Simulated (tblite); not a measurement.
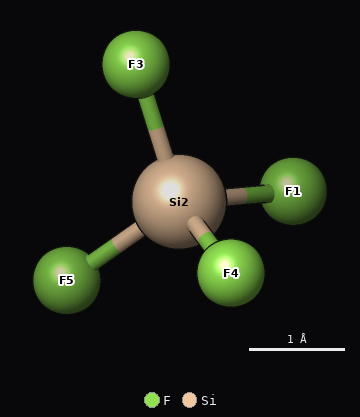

**Figure 1.** The structure as given in the input (ball-and-stick view, seen at a tilt; atoms are numbered from 1 in the order of the input).

**Geometry relaxation of SiF4 (charge +1)**

SiF4, charge +1, multiplicity 2, computed with GFN2-xTB geometry optimisation, gas phase (tblite 0.8.0).

### Input file
```
{"job": {"kind": "relax", "xc": "GFN2-xTB", "basis": "xTB"}, "charge": 1, "multiplicity": 2}
F      1.572000    -0.260500     0.221800
Si    -0.007500     0.009600    -0.029900
F     -0.230700     1.548800    -0.219500
F     -0.815600    -0.484700     1.242900
F     -0.481600    -0.802300    -1.283900
```

The first line tells a small driver script what to run in tblite; the rest is the geometry in Å.

Hardware: 1 CPU thread, shared host.

Run as:
```bash
OMP_NUM_THREADS=1 python <driver script> task.json out
```

### The program's output
```
step      E/eV     max force
  0    -549.61592    1.068
  1    -549.63962    0.482
  2    -549.64361    0.139
  3    -549.64392    0.041
  4    -549.64397    0.021
  5    -549.64402    0.024
  6    -549.64408    0.030
  7    -549.64416    0.033
  8    -549.64422    0.020
  9    -549.64423    0.007
```

### Trajectory as extended XYZ (Å, eV, eV/Å), 10 frames, from step=0 to step=9
```
5
Properties=species:S:1:pos:R:3:forces:R:3 step=0 energy=-549.61592
F     1.5720   -0.2605    0.2218   -1.0410   0.1720  -0.1670
Si   -0.0075    0.0096   -0.0299    0.8240  -0.3350   0.5330
F    -0.2307    1.5488   -0.2195    0.0150   0.1490  -0.0240
F    -0.8156   -0.4847    1.2429    0.1980   0.0840  -0.2360
F    -0.4816   -0.8023   -1.2839    0.0030  -0.0710  -0.1060
5
Properties=species:S:1:pos:R:3:forces:R:3 step=1 energy=-549.63962
F     1.5571   -0.2580    0.2194   -0.4680   0.0780  -0.0830
Si    0.0043    0.0048   -0.0223    0.3210  -0.0920   0.1330
F    -0.2305    1.5509   -0.2199    0.0250  -0.0630  -0.0090
F    -0.8127   -0.4835    1.2395    0.0770   0.0310  -0.0910
F    -0.4815   -0.8033   -1.2854    0.0450   0.0460   0.0500
5
Properties=species:S:1:pos:R:3:forces:R:3 step=2 energy=-549.64361
F     1.5456   -0.2561    0.2174    0.0840  -0.0140   0.0000
Si    0.0123    0.0024   -0.0189   -0.1310   0.0330  -0.0340
F    -0.2299    1.5495   -0.2201    0.0120  -0.0730  -0.0100
F    -0.8108   -0.4827    1.2373    0.0030   0.0010  -0.0070
F    -0.4805   -0.8023   -1.2843    0.0310   0.0530   0.0520
5
Properties=species:S:1:pos:R:3:forces:R:3 step=3 energy=-549.64392
F     1.5472   -0.2564    0.2175   -0.0130   0.0020  -0.0140
Si    0.0103    0.0029   -0.0194   -0.0190   0.0030   0.0090
F    -0.2298    1.5488   -0.2202    0.0080  -0.0320  -0.0140
F    -0.8109   -0.4828    1.2373    0.0030  -0.0020   0.0010
F    -0.4802   -0.8017   -1.2838    0.0210   0.0300   0.0180
5
Properties=species:S:1:pos:R:3:forces:R:3 step=4 energy=-549.64397
F     1.5469   -0.2563    0.2172   -0.0110   0.0010  -0.0120
Si    0.0099    0.0030   -0.0193   -0.0040  -0.0030   0.0180
F    -0.2297    1.5481   -0.2204    0.0050  -0.0080  -0.0160
F    -0.8108   -0.4828    1.2373   -0.0030  -0.0060   0.0110
F    -0.4798   -0.8011   -1.2834    0.0130   0.0160  -0.0010
5
Properties=species:S:1:pos:R:3:forces:R:3 step=5 energy=-549.64402
F     1.5466   -0.2563    0.2168   -0.0010  -0.0010  -0.0090
Si    0.0095    0.0030   -0.0187    0.0030  -0.0060   0.0220
F    -0.2294    1.5475   -0.2210    0.0010   0.0120  -0.0170
F    -0.8108   -0.4830    1.2375   -0.0090  -0.0100   0.0200
F    -0.4792   -0.8004   -1.2831    0.0060   0.0050  -0.0160
5
Properties=species:S:1:pos:R:3:forces:R:3 step=6 energy=-549.64408
F     1.5462   -0.2563    0.2160    0.0080  -0.0030  -0.0050
Si    0.0090    0.0028   -0.0177    0.0060  -0.0080   0.0220
F    -0.2291    1.5469   -0.2220   -0.0020   0.0250  -0.0160
F    -0.8110   -0.4834    1.2382   -0.0110  -0.0110   0.0250
F    -0.4783   -0.7992   -1.2831    0.0000  -0.0040  -0.0260
5
Properties=species:S:1:pos:R:3:forces:R:3 step=7 energy=-549.64416
F     1.5457   -0.2563    0.2146    0.0140  -0.0050   0.0020
Si    0.0079    0.0025   -0.0154    0.0080  -0.0070   0.0150
F    -0.2286    1.5462   -0.2243   -0.0060   0.0310  -0.0110
F    -0.8116   -0.4843    1.2400   -0.0100  -0.0090   0.0240
F    -0.4767   -0.7972   -1.2835   -0.0060  -0.0100  -0.0290
5
Properties=species:S:1:pos:R:3:forces:R:3 step=8 energy=-549.64422
F     1.5455   -0.2564    0.2135    0.0090  -0.0050   0.0050
Si    0.0072    0.0022   -0.0136    0.0050  -0.0030   0.0050
F    -0.2283    1.5460   -0.2261   -0.0060   0.0180  -0.0050
F    -0.8122   -0.4851    1.2417   -0.0030  -0.0040   0.0130
F    -0.4756   -0.7958   -1.2841   -0.0060  -0.0070  -0.0180
5
Properties=species:S:1:pos:R:3:forces:R:3 step=9 energy=-549.64423
F     1.5457   -0.2565    0.2134    0.0020  -0.0040   0.0050
Si    0.0071    0.0021   -0.0131    0.0020   0.0000  -0.0010
F    -0.2284    1.5462   -0.2266   -0.0040   0.0040  -0.0020
F    -0.8123   -0.4854    1.2423    0.0030   0.0000   0.0040
F    -0.4754   -0.7955   -1.2845   -0.0020   0.0000  -0.0060
```

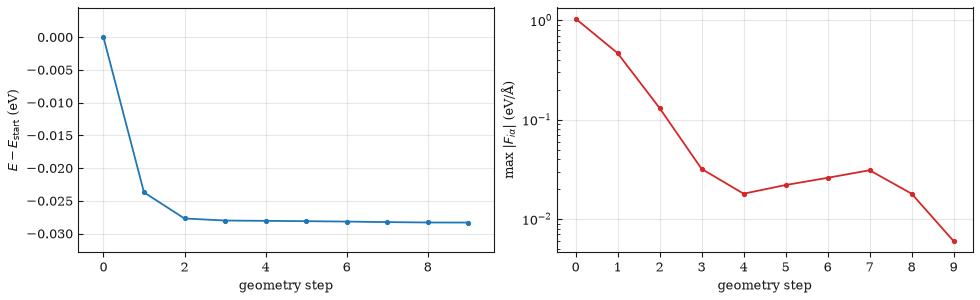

**Figure 2.** Progress of the relaxation, step by step (steps are counted from 0).

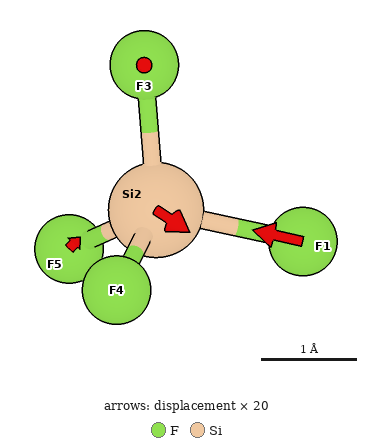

**Figure 3.** The starting structure with the displacements as red arrows, magnified 20 times (ball-and-stick view, seen at a tilt). The two geometries are laid on each other by the best rigid fit. Over 9 geometry steps the energy falls by 0.028 eV. Largest force component: 1 eV/Å at the start, 0.006 eV/Å at the end. The atom that moves furthest after the best rigid fit is F1 (0.028 Å). Largest moves by element: F 0.028 Å, Si 0.023 Å. Among the contacts that change: F1–Si2 1.622 → 1.577 Å, Si2–F4 1.587 → 1.576 Å, Si2–F3 1.567 → 1.576 Å. (Atoms are counted from 1 in the order of the input.)

### Results in brief

| quantity | value |
| --- | --- |
| outcome | converged |
| total energy | −549.6442 eV |
| peak memory | 0.38 GiB |

The GFN2-xTB geometry optimisation behind this (5 atoms in its input) took 0.04 s on one thread of Intel Xeon at 2.8 GHz. The machine was shared, so the time is rough.
